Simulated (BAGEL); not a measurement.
# CuNH3Cl (SMILES [NH3]->[Cu][Cl]): HF/3-21G (density fitting with qzvpp-jkfit)

Aim: the energy change on altering one bond length of CuNH3Cl at HF/3-21G (density fitting with qzvpp-jkfit), from 2 runs. 

Program for the calculation: BAGEL 1.2.2.

6 further runs of the same task are left out: 6 that didn't finish.

### Step 1. The system as given

CuNH3Cl has 6 atoms, charge 0, and is taken as a singlet. SMILES: `[NH3]->[Cu][Cl]`. The shape comes from GFN2-xTB, which is rough for such elements, and wasn't checked as a minimum.

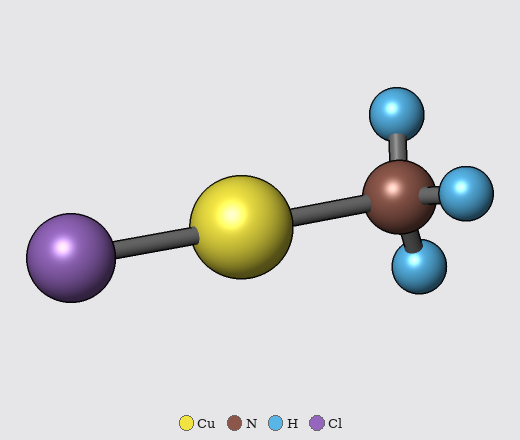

The structure, seen from a chosen angle (copper yellow, nitrogen brown, hydrogen blue, chlorine purple).

### Step 2. The energy at HF/3-21G (density fitting with qzvpp-jkfit)

File job.json:

```json
{ "bagel" : [

{
  "title" : "molecule",
  "basis" : "3-21g.json",
  "df_basis" : "qzvpp-jkfit",
  "angstrom" : "true",
  "geometry" : [
    { "atom" : "Cu", "xyz" : [      -0.013220,       0.007560,      -1.101800 ] },
    { "atom" : "N", "xyz" : [       0.001570,      -0.001220,       0.809460 ] },
    { "atom" : "H", "xyz" : [      -0.411340,       0.858800,       1.157820 ] },
    { "atom" : "H", "xyz" : [       0.961850,      -0.072200,       1.133760 ] },
    { "atom" : "H", "xyz" : [      -0.531890,      -0.796570,       1.148850 ] },
    { "atom" : "Cl", "xyz" : [      -0.006980,       0.003620,      -3.148090 ] }
  ]
},

{
  "title" : "hf"
},

{
  "title" : "print",
  "file" : "orbitals.molden",
  "orbitals" : "true"
}

]}
```

The basis set 3-21G is read from a file made from the Basis Set Exchange's data (not shown).

The run is started by

```bash
$ BAGEL_NUM_THREADS=1 BAGEL job.json > job.out
```

The program printed:

```text
* using 1 threads per process

  ===============================================================
  ===============================================================

  *** Geometry ***

  { "atom" : "Cu", "xyz" : [     -0.024982,      0.014286,     -2.082100 ] },
  { "atom" : "N", "xyz" : [      0.002967,     -0.002305,      1.529658 ] },
  { "atom" : "H", "xyz" : [     -0.777320,      1.622897,      2.187963 ] },
  { "atom" : "H", "xyz" : [      1.817633,     -0.136438,      2.142496 ] },
  { "atom" : "H", "xyz" : [     -1.005126,     -1.505299,      2.171012 ] },
  { "atom" : "Cl", "xyz" : [     -0.013190,      0.006841,     -5.949028 ] },

  Number of auxiliary basis functions:      523

  Since a DF basis is specified, we compute 2- and 3-index integrals:
    o Being stored without compression. Storage requirement is 0.013 GB

  Number of basis functions:       55
  Number of electrons      :       56

    * METHOD: MOLECULE                             0.35

  *** RHF ***

  === Nuclear Repulsion ===
   236.4681224465

      * DIIS with orbital gradients will be used.

  === RHF iteration (3-21g.json) ===
      0      -2143.65367473          0.03965989           0.12
      1      -2134.53085365          0.20383757           0.11
      2      -2143.96598265          0.00783073           0.12
      3      -2144.00223566          0.00443096           0.12
      4      -2144.01081513          0.00263099           0.09
      5      -2144.01654812          0.00093072           0.12
      6      -2144.01723889          0.00016697           0.11
      7      -2144.01725660          0.00005061           0.10
      8      -2144.01725808          0.00002668           0.09
      9      -2144.01725841          0.00000803           0.10
     10      -2144.01725846          0.00000201           0.10
     11      -2144.01725846          0.00000091           0.10
     12      -2144.01725846          0.00000060           0.09
     13      -2144.01725846          0.00000040           0.10
     14      -2144.01725846          0.00000022           0.10
     15      -2144.01725846          0.00000011           0.11
     16      -2144.01725846          0.00000005           0.10
     17      -2144.01725846          0.00000004           0.13
     18      -2144.01725846          0.00000001           0.11
     19      -2144.01725846          0.00000000           0.10
    * SCF iteration converged.

    * Permanent dipole moment:
           (   -0.012357,     0.006302,    -4.040745) a.u.

    * METHOD: HF                                   2.51

    * METHOD: PRINT                                0.00

  ===============================================================
```

It took 3.6 s on 1 thread of Intel Xeon at 2.50GHz (Skylake/Cascade Lake), shared host.

### Step 3. The distorted shape

File input.json:

```json
{ "bagel" : [

{
  "title" : "molecule",
  "basis" : "3-21g.json",
  "df_basis" : "qzvpp-jkfit",
  "angstrom" : true,
  "geometry" : [
    { "atom" : "Cu", "xyz" : [    0.110651,   -0.250441,   -1.206306 ] },
    { "atom" : "N", "xyz" : [    0.125441,   -0.259221,    0.704954 ] },
    { "atom" : "H", "xyz" : [   -0.411340,    0.858800,    1.157820 ] },
    { "atom" : "H", "xyz" : [    1.085721,   -0.330201,    1.029254 ] },
    { "atom" : "H", "xyz" : [   -0.408019,   -1.054571,    1.044344 ] },
    { "atom" : "Cl", "xyz" : [    0.116891,   -0.254381,   -3.252596 ] }
  ]
},
{
  "title" : "hf"
},
{
  "title" : "print",
  "file" : "orbitals.molden",
  "orbitals" : true
}

]}
```

The basis set 3-21G is read from a file made from the Basis Set Exchange's data (not shown).

The run is started by

```bash
$ BAGEL_NUM_THREADS=1 BAGEL input.json > input.out
```

The program printed:

```text
* using 1 threads per process

  ===============================================================
  ===============================================================

  *** Geometry ***

  { "atom" : "Cu", "xyz" : [      0.209100,     -0.473265,     -2.279588 ] },
  { "atom" : "N", "xyz" : [      0.237049,     -0.489857,      1.332170 ] },
  { "atom" : "H", "xyz" : [     -0.777320,      1.622897,      2.187963 ] },
  { "atom" : "H", "xyz" : [      2.051715,     -0.623989,      1.945008 ] },
  { "atom" : "H", "xyz" : [     -0.771044,     -1.992850,      1.973524 ] },
  { "atom" : "Cl", "xyz" : [      0.220892,     -0.480710,     -6.146516 ] },

  Number of auxiliary basis functions:      523

  Since a DF basis is specified, we compute 2- and 3-index integrals:
    o Being stored without compression. Storage requirement is 0.013 GB

  Number of basis functions:       55
  Number of electrons      :       56

    * METHOD: MOLECULE                             0.43

  *** RHF ***

  === Nuclear Repulsion ===
   234.9566577594

      * DIIS with orbital gradients will be used.

  === RHF iteration (3-21g.json) ===
      0      -2143.59892633          0.03981001           0.08
      1      -2130.50463224          0.21257973           0.08
      2      -2143.90847097          0.00846935           0.08
      3      -2143.95222059          0.00431924           0.09
      4      -2143.96211141          0.00247720           0.13
      5      -2143.96905343          0.00110204           0.12
      6      -2143.97016156          0.00030874           0.11
      7      -2143.97020885          0.00007027           0.12
      8      -2143.97021158          0.00003940           0.12
      9      -2143.97021272          0.00001477           0.12
     10      -2143.97021295          0.00000953           0.12
     11      -2143.97021313          0.00000591           0.11
     12      -2143.97021320          0.00000307           0.12
     13      -2143.97021322          0.00000116           0.12
     14      -2143.97021322          0.00000037           0.12
     15      -2143.97021322          0.00000025           0.12
     16      -2143.97021322          0.00000019           0.12
     17      -2143.97021322          0.00000011           0.10
     18      -2143.97021322          0.00000004           0.10
     19      -2143.97021322          0.00000002           0.10
     20      -2143.97021322          0.00000002           0.09
     21      -2143.97021322          0.00000001           0.08
     22      -2143.97021322          0.00000001           0.10
    * SCF iteration converged.

    * Permanent dipole moment:
           (    0.038195,    -0.098818,    -4.067652) a.u.

    * METHOD: HF                                   2.80

    * METHOD: PRINT                                0.01

  ===============================================================
```

Run time: 3.9 s. Hardware: 1 thread of Intel Xeon at 2.50GHz (Skylake/Cascade Lake), shared host.

### Step 4. Summary of results

At HF/3-21G (density fitting with qzvpp-jkfit):

| quantity | value |
| --- | --- |
| first shape: total energy | -2144.01726 Eh |
| first shape: dipole moment | 10.27 D |
| first shape: HOMO energy | -7.96 eV |
| first shape: LUMO energy | 1.94 eV |
| first shape: HOMO–LUMO gap | 9.90 eV |
| distorted shape: total energy | -2143.97021 Eh |
| distorted shape: dipole moment | 10.34 D |
| distorted shape: HOMO energy | -7.93 eV |
| distorted shape: LUMO energy | 1.57 eV |
| distorted shape: HOMO–LUMO gap | 9.50 eV |
| energy change with the N2–H3 bond stretched from 1.016 to 1.320 Å | 1.280 eV |

**Reading.** With the N2–H3 bond stretched from 1.016 to 1.320 Å the energy rises by 1.28 eV (30 kcal/mol). The first shape isn't relaxed at this level, so the change isn't measured from a minimum.
